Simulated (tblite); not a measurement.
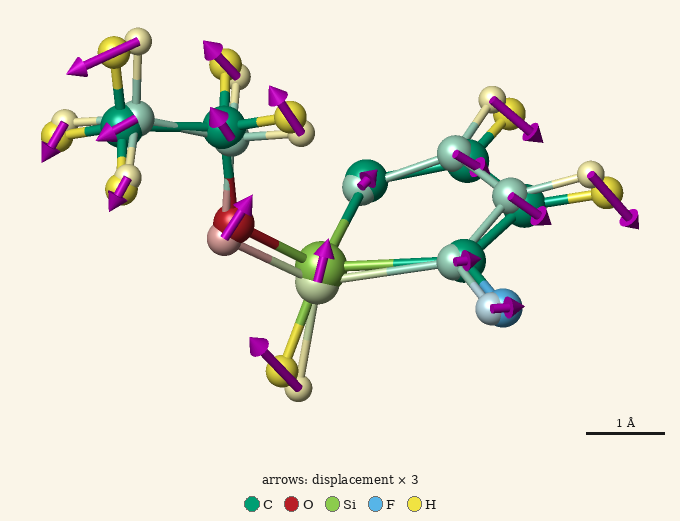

A relaxation of C$_{6}$H$_{8}$FOSi (multiplicity 2). The starting structure is drawn faded, the final one solid; purple arrows show the displacements, magnified 3 times. The two geometries are superimposed by the best rigid fit.

Style: ball-and-stick. Shown at a tilt.

These are results of tblite 0.8.0, GFN2-xTB geometry optimisation, gas phase, not measurements. 

### Describe the change and its energy.

After 80 geometry steps the energy has fallen by 0.216 eV. The atom that moves furthest after the best rigid fit is an H atom (0.40 Å). Largest moves by element: H 0.40 Å, C 0.25 Å, O 0.23 Å, Si 0.19 Å, F 0.16 Å. Some distances before and after: O–Si 1.654 → 1.611 Å, C–C 1.292 → 1.322 Å, H–Si 1.473 → 1.446 Å, C–Si 1.906 → 1.930 Å. Among the angles between lasting bonds that change: O–Si–H 113.5° → 101.0°, C–O–Si 120.7° → 131.6°, C–Si–H 113.9° → 121.1°.

Cost: the GFN2-xTB geometry optimisation behind this (17 atoms in its input) took 0.95 s on one thread of Arm Neoverse N1, with a peak memory of 0.18 GiB. The host was shared with other jobs.
